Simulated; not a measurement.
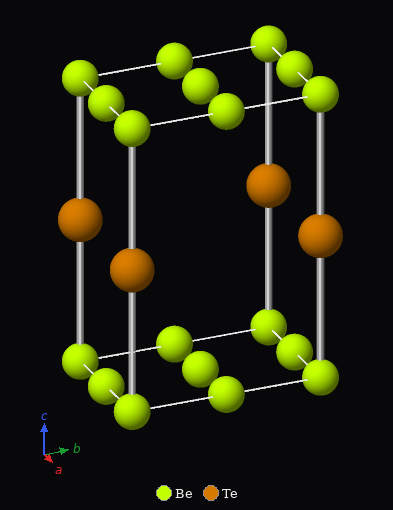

We look at a ball-and-stick model of the crystal slightly off an axis. One simulation cell is framed, with atoms on its boundary repeated.

```yaml
crystal:
  lattice:
    - [4.30266, 0.00000, 0.00000]
    - [-2.15133, 3.72621, 0.00000]
    - [0.00000, 0.00000, 4.91889]
  atoms:
    - { symbol: Be, position: [0.50000, 0.50000, 0.00000] }
    - { symbol: Be, position: [0.50000, 0.00000, 0.00000] }
    - { symbol: Be, position: [0.00000, 0.50000, 0.00000] }
    - { symbol: Be, position: [0.00000, 0.00000, 0.00000] }
    - { symbol: Te, position: [0.00000, 0.00000, 0.50000] }
```

Run with DFT PBE, scalar-relativistic, plane waves, PAW and these settings: E_cut = 420 eV, 12×12×8 k-mesh, Gaussian smearing of 0.1 eV, no spin polarisation.

### What does a Bader analysis give?

Be +0.06 to +0.14 e; Te -0.49 e.

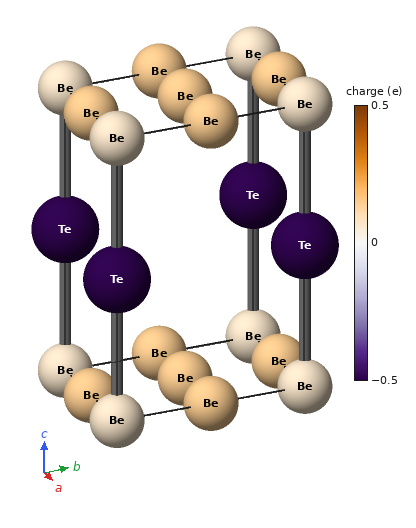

The atoms coloured by those charges.

Origin of the cell: a random cell made by a generator, so it need not be a real form of the compound. Earlier steps of the study, as a rule a relaxation of our own, may have changed the cell and positions, so they can lie some per cent off the listed ones. It was run through an electronic-structure code as a DFT input.

Timing: the PBE single point behind this (5 atoms in its input) took 2.7 min of wall time on one thread of Intel Xeon at 2.8 GHz (Skylake/Cascade Lake), with a peak memory of 0.53 GiB. Command: `dft run input.yaml --threads 1 --pin off --max-ram 2560MiB --backend cpu --events-out ev --progress --plain --runs-dir out`. The host was shared with other jobs. The program was a development build.
